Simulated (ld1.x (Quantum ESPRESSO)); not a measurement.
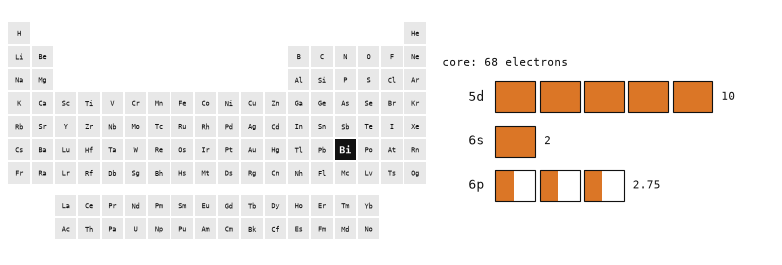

**Figure 1.** Left, the place of bismuth in the periodic table; right, the valence shells of the reference configuration: a box for each of the 2l + 1 orbitals, shaded by the share of the shell that is filled, with the electron count at the right.

# Bi: pseudopotential generation

System: bismuth (Bi, Z = 83), core [Xe] 4f14, reference valence 5d10 6s2 6p2.75 (an ion of charge +0.25), valence charge 15.
Method: ultrasoft potential, PBE, scalar-relativistic, made with ld1.x (Quantum ESPRESSO) 7.5.

### Input file
```
 &input
   title='Bi', zed=83., rel=1, dft='PBE', iswitch=3,
   config='[Xe] 4f14 5d10 6s2 6p2.75',
   nld=3, rlderiv=2.85, eminld=-4.0, emaxld=5.0, deld=0.02
 /
 &inputp
   pseudotype=3, tm=.true., lloc=-1, rcloc=1.70,
   nlcc=.true., new_core_ps=.true.,
   which_augfun='PSQ', rmatch_augfun=1.35,
   file_pseudopw='Bi.UPF', file_wfcaegen='ae.wfc', file_wfcncgen='nc.wfc', file_beta='beta', file_chi='chi', file_wfcusgen='us.wfc'
 /
6
6S  1  0   2.00   0.00  1.60  2.05  0.0
6S  1  0   0.00   0.05  1.60  2.05  0.0
6P  2  1   2.75   0.00  2.10  2.60  0.0
6P  2  1   0.00   1.80  2.10  2.60  0.0
5D  3  2  10.00   0.00  1.70  2.05  0.0
5D  3  2   0.00  -1.70  1.70  2.05  0.0
 &test
   configts(1)='5d10 6s2 6p2.75'
 /
```

Command:
```bash
ld1.x < Bi.in > Bi.out
```

### Output
```
     Program LD1 v.7.5
     --------------------------- All-electron run ----------------------------

     Bi
     scalar relativistic calculation

     atomic number is 83.00
     dft =PBE   lsd =0 sic =0 latt =0  beta=0.20 tr2=1.0E-14
     Exchange-correlation= PBE
                           (   1   4   3   4   0   0   0)
     mesh =1283 r(mesh) = 100.09897 a.u. xmin = -7.00 dx = 0.01250
     1 Ry =  13.60569312 eV, c = 137.03599908

     n l     nl                  e(Ry)          e(Ha)          e(eV)
     1 0     1S 1( 2.00)     -6665.6469     -3332.8235    -90690.7462
     2 0     2S 1( 2.00)     -1197.7278      -598.8639    -16295.9166
     2 1     2P 1( 6.00)     -1024.3022      -512.1511    -13936.3417
     3 0     3S 1( 2.00)      -289.2235      -144.6117     -3935.0859
     3 1     3P 1( 6.00)      -239.6914      -119.8457     -3261.1678
     4 0     4S 1( 2.00)       -66.4941       -33.2470      -904.6978
     4 1     4P 1( 6.00)       -50.2698       -25.1349      -683.9554
     3 2     3D 1(10.00)      -190.0229       -95.0115     -2585.3935
     5 0     5S 1( 2.00)       -11.7363        -5.8681      -159.6804
     5 1     5P 1( 6.00)        -7.1844        -3.5922       -97.7489
     4 2     4D 1(10.00)       -31.7480       -15.8740      -431.9533
     4 3     4F 1(14.00)       -11.3545        -5.6773      -154.4859
     5 2     5D 1(10.00)        -2.1291        -1.0646       -28.9683
     6 0     6S 1( 2.00)        -1.1959        -0.5979       -16.2708
     6 1     6P 1( 2.75)        -0.4546        -0.2273        -6.1847

     final scf error:  4.3E-15 reached in  24 iterations

     Etot =  -43061.452844 Ry,  -21530.726422 Ha, -585880.912830 eV

     Ekin =   48864.537182 Ry,   24432.268591 Ha,  664835.897492 eV
     Encl = -107650.288793 Ry,  -53825.144397 Ha,-1464656.793921 eV
     Eh   =   16513.298794 Ry,    8256.649397 Ha,  224674.875833 eV
     Exc  =    -789.000026 Ry,    -394.500013 Ha,  -10734.892234 eV

     normalization and overlap integrals

     s(1S/1S) =  1.000000  <r> =   0.0158  <r2> =    0.0003  r(max) =   0.0096
     s(2S/2S) =  1.000000  <r> =   0.0665  <r2> =    0.0052  r(max) =   0.0561
     s(2P/2P) =  1.000000  <r> =   0.0605  <r2> =    0.0045  r(max) =   0.0471
     s(3S/3S) =  1.000000  <r> =   0.1716  <r2> =    0.0337  r(max) =   0.1582
     s(3P/3P) =  1.000000  <r> =   0.1737  <r2> =    0.0350  r(max) =   0.1582
     s(4S/4S) =  1.000000  <r> =   0.3770  <r2> =    0.1603  r(max) =   0.3565
     s(4P/4P) =  1.000000  <r> =   0.4026  <r2> =    0.1841  r(max) =   0.3748
     s(3D/3D) =  1.000000  <r> =   0.1575  <r2> =    0.0290  r(max) =   0.1295
     s(5S/5S) =  1.000000  <r> =   0.8309  <r2> =    0.7730  r(max) =   0.7739
     s(5P/5P) =  1.000000  <r> =   0.9481  <r2> =    1.0130  r(max) =   0.8553
     s(4D/4D) =  1.000000  <r> =   0.4225  <r2> =    0.2059  r(max) =   0.3795
     s(4F/4F) =  1.000000  <r> =   0.4410  <r2> =    0.2321  r(max) =   0.3434
     s(5D/5D) =  1.000000  <r> =   1.2340  <r2> =    1.7636  r(max) =   1.0316
     s(6S/6S) =  1.000000  <r> =   2.1609  <r2> =    5.2827  r(max) =   1.8564
     s(6P/6P) =  1.000000  <r> =   2.9838  <r2> =   10.2696  r(max) =   2.4441

     ------------------------ End of All-electron run ------------------------

     --------------------- Generating US pseudopotential ---------------------

      Generating local potential from pseudized AE potential:
      Matching radius rcloc =   1.7000

      Local pseudo, rcloc= 1.701 Estimated cut-off energy=     8.66 Ry

      Computing core charge for nlcc:

       r > 0.86 : true rho core
      Core charge pseudized with two Bessel functions
      Integrated core pseudo-charge :  21.17
      Wfc-us  6S rcutus= 2.026  Estimated cut-off energy=    11.22 Ry
      Wfc-us  6S rcutus= 2.026  Estimated cut-off energy=    13.40 Ry
      Wfc-us  6P rcutus= 2.602  Estimated cut-off energy=    11.21 Ry
      Wfc-us  6P rcutus= 2.602  Estimated cut-off energy=    18.03 Ry
      Wfc-us  5D rcutus= 2.026  Estimated cut-off energy=    29.62 Ry
      Wfc-us  5D rcutus= 2.026  Estimated cut-off energy=    36.98 Ry

     Q pseudized with Bessel functions
     Expected ecutrho=     214.7465 due to l1=  2   l2=  2

 %%%%%%%%%%%%%%%%%%%%%%%%%%%%%%%%%%%%%%%%%%%%%%%%%%%%%%%%%%%%%%%%%%%%%%%%%%%%%%
     Error in routine chargeps (1):
     negative rho
 %%%%%%%%%%%%%%%%%%%%%%%%%%%%%%%%%%%%%%%%%%%%%%%%%%%%%%%%%%%%%%%%%%%%%%%%%%%%%%

     stopping ...
```

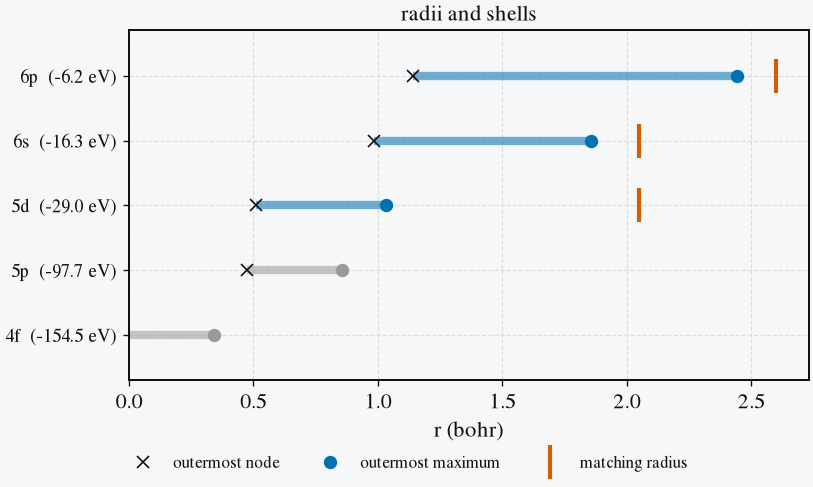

**Figure 2.** Outer shells of the all-electron reference atom: each bar runs from the outermost node (or the nucleus) to the outermost maximum of u(r); the tick is the radius chosen for the pseudo-wave. Shells without a tick have no pseudo-wave of their own. Levels, nodes and maxima are from ld1.x, scalar-relativistic.

- Radii against the shells: 5d: 2.05 bohr, outside the maximum; 6s: 2.05 bohr, outside the maximum; 6p: 2.60 bohr, outside the maximum.

### Outcome

- outcome: ended with an error
- hardware: 1 CPU thread, shared host

### What went wrong

The generator stopped with the message “chargeps: negative rho”. In words: the spherical valence density built from the smooth waves and the augmentation charge turned negative at some radius.

Cost: the run behind this lasted 0.2 s of wall time on one thread (processor not recorded).
